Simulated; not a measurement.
HfNH3BrCl3: several calculations on one system

Part 1: Relaxation

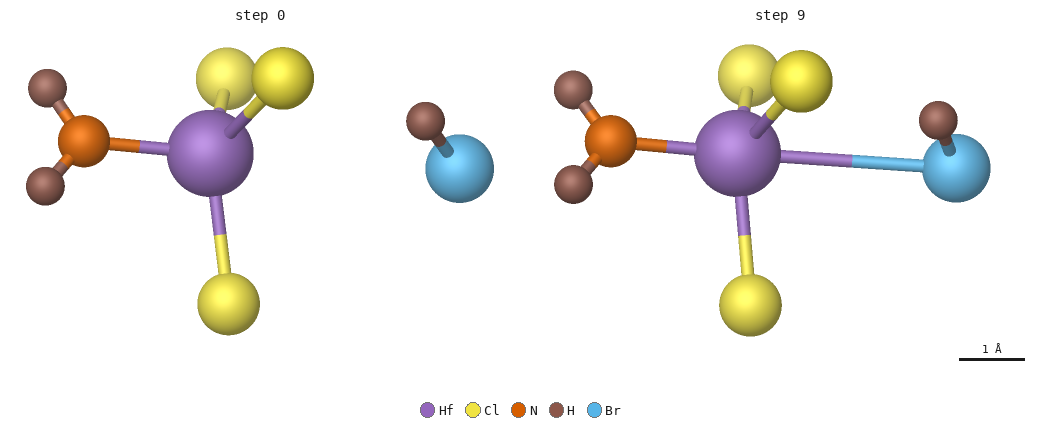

The structure of HfNH₃BrCl₃ before (left) and after (right) a relaxation, at one scale.

Style: ball-and-stick. Shown at a tilt.

The run was meant to prepare an end point of a later path (reaction) calculation, from a guessed geometry; whether the relaxed structure still is that end point isn't judged here.

Computed with RKS PBE/def2-SVP. Set-up: no spin polarisation; force threshold 0.03 eV/Å; at most 50 steps.

### What changed between the two?

Over 8 accepted moves (9 points after the start) the energy falls by 0.108 eV. Largest force component: 1 eV/Å at the start, 0.028 eV/Å at the end. The line search rejected the trial step at point 4 of the run, counted from 0. The Br atom moves most after the best rigid fit: 0.36 Å. By element the largest moves are Br 0.36 Å, H 0.14 Å, Hf 0.11 Å, N 0.11 Å, Cl 0.06 Å. Some distances before and after: Br–Hf 3.898 → 3.425 Å, Cl–Hf 2.487 → 2.402 Å, Br–H 1.508 → 1.449 Å, Cl–Hf 2.351 → 2.362 Å. Bond angles that change, for instance: Cl–Hf–Cl 118.5° → 121.1°, Cl–Hf–N 102.7° → 100.3°, Cl–Hf–N 105.1° → 102.9°.

Limits of the set-up: the start holds two separate molecules, 2.6 Å apart at their closest, whose relative position is a soft coordinate and is computed without a dispersion correction.

Part 2: Relaxation

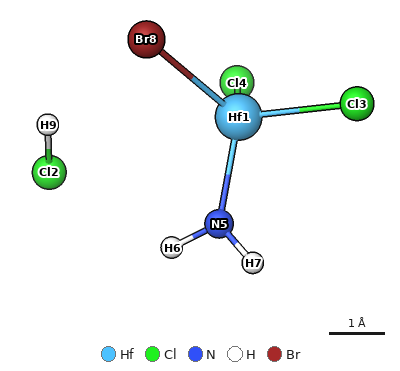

This is the input geometry for a relaxation of HfNH₃BrCl₃. The picture is a ball-and-stick view, seen face on.

The run was meant to prepare an end point of a later path (reaction) calculation, from a guessed geometry; whether the relaxed structure still is that end point isn't judged here.

Method: RKS PBE/def2-SVP.

The input:
```yaml
crystal:
  periodic: [false, false, false]
  atoms:
    - { symbol: Hf, position_ang: [0.382584, 0.441158, -0.678762] }
    - { symbol: Cl, position_ang: [-1.252985, 0.241685, 2.656905] }
    - { symbol: Cl, position_ang: [1.512413, 0.090056, -2.698017] }
    - { symbol: Cl, position_ang: [-1.419832, 1.91411, -1.041806] }
    - { symbol: "N", position_ang: [-0.294809, -1.378823, -0.197237] }
    - { symbol: H, position_ang: [-0.89057, -1.543042, 0.626859] }
    - { symbol: H, position_ang: [-0.143065, -2.258973, -0.705399] }
    - { symbol: Br, position_ang: [2.104461, 1.331802, 1.152659] }
    - { symbol: H, position_ang: [0.020203, 0.639227, 2.800998] }
basis:
  gaussian: { orbitals: def2-SVP }
hamiltonian:
  xc: pbe
relax:
  f_tol: 0.03
  max_steps: 50
```

Run as
```bash
dft run input.yaml --threads 4 --pin off --max-ram 5120MiB --backend cpu --events-out ev --progress --plain --runs-dir out
```

Q: Where does the relaxation end?

A: H9 moves most after the best rigid fit: 0.20 Å. By element the largest moves are H 0.20 Å, Br 0.18 Å, Cl 0.17 Å, Hf 0.05 Å, N 0.03 Å. Among the contacts that change: Hf1–Br8 2.667 → 2.547 Å, Cl2–H9 1.342 → 1.313 Å, Hf1–Cl3 2.340 → 2.347 Å. Bond angles that change, for instance: Cl3–Hf1–Cl4 109.3° → 112.3°, Cl4–Hf1–Br8 113.0° → 110.0°, N5–Hf1–Br8 110.9° → 108.1°. The energy falls by 9.51 kJ/mol in 10 accepted moves (11 points after the start). Largest force component: 0.83 eV/Å at the start, 0.029 eV/Å at the end. The line search rejected the trial step at point 2 of the run, counted from 0. The forces were under the threshold at step 7 (counted from 0), but the run went on from there.

Step by step:

```
step  E − E(0), kJ/mol  largest force component, eV/Å      note
   0              0.00                         0.8279          
   1             -3.61                         0.8291          
   2             -3.33                         1.3566  rejected
   3             -8.26                         0.2653          
   4             -8.67                         0.1361          
   5             -9.02                         0.2436          
   6             -9.40                         0.0343          
   7             -9.45                         0.0096          
   8             -9.48                         0.0502          
   9             -9.48                         0.0804          
  10             -9.50                         0.0508          
  11             -9.51                         0.0294
```

The structure at the end:

```xyz
9

Hf    0.3994    0.4437   -0.7247
Cl   -1.2039    0.1854    2.8112
Cl    1.5978    0.1014   -2.7128
Cl   -1.3990    1.9416   -1.0088
N    -0.3013   -1.3518   -0.1914
H    -0.9175   -1.4597    0.6277
H    -0.1179   -2.2687   -0.6142
Br    1.9408    1.2720    1.1263
H     0.0201    0.6133    2.6031
```

The end point in the same view:

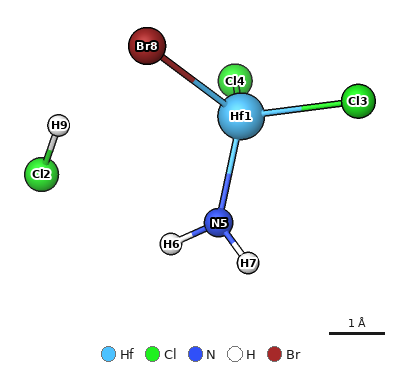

Limits of the set-up: the start holds two separate molecules, 2.7 Å apart at their closest, whose relative position is a soft coordinate and is computed without a dispersion correction.

Part 3: Path

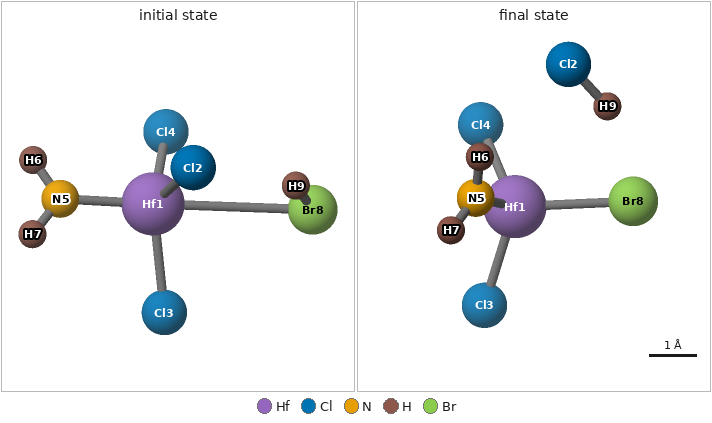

The two relaxed end points of a path for HfNH₃BrCl₃. A ball-and-stick model, seen at a tilt.

All numbers below come from an electronic-structure code, RKS PBE/def2-SVP.

Run with 5 movable images; climbing image; force threshold 0.05 eV/Å; iteration limit 60.

Start:
```xyz
9

Hf   -0.0036   -0.0262   -0.0060
Cl    0.0718   -0.3951    2.3665
Cl    2.0696   -0.2991   -1.1046
Cl   -1.5147    1.6689   -0.6582
N    -0.9714   -1.6451   -0.6788
H    -1.9915   -1.7379   -0.7594
H    -0.5283   -2.5238   -0.9726
Br    1.6416    2.6645    1.3302
H     1.2448    1.7710    2.3991
```

End:
```xyz
9

Hf    0.3866    0.4441   -0.7298
Cl   -1.1576    0.1851    2.8322
Cl    1.5485    0.1001   -2.7393
Cl   -1.4064    1.9547   -0.9785
N    -0.3168   -1.3485   -0.1901
H    -0.9196   -1.4549    0.6391
H    -0.1467   -2.2652   -0.6188
Br    1.9650    1.2563    1.0970
H     0.0654    0.6056    2.6045
```

> What barrier does the band find between them, and by what path?

The energy climbs by 18.5 kJ/mol to image 3 and then falls by 15.1 kJ/mol, so the end point sits at +3.3 kJ/mol. Breaking: Br8–H9 (1.45 → 1.59 at the top → 2.51 Å), Hf1–Cl2 (2.40 → 2.56 at the top → 3.89 Å). Forming: Cl2–H9 (2.46 → 1.75 at the top → 1.31 Å). The band converged in 34 iterations. The largest component of the band force went from 7.5 to 0.037 eV/Å. The climbing image converged on the top of the path. Its vibrational analysis gives one imaginary mode (70i cm⁻¹), as a transition state must have.

Energies of the converged images:

```
image  path (Å)  E (kJ/mol)
    0      0.00         0.0
    1      1.23         2.4
    2      2.46        13.3
    3      3.69        18.5
    4      4.43         8.8
    5      5.18         3.6
    6      5.92         3.3
```

The geometry at the top of the path:

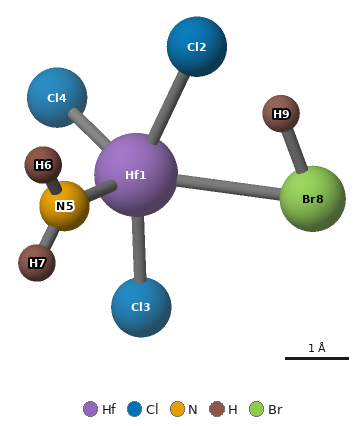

Cost: 6.4 min on 4 threads of Arm Neoverse V2 (shared host), peak memory 0.27 GiB.
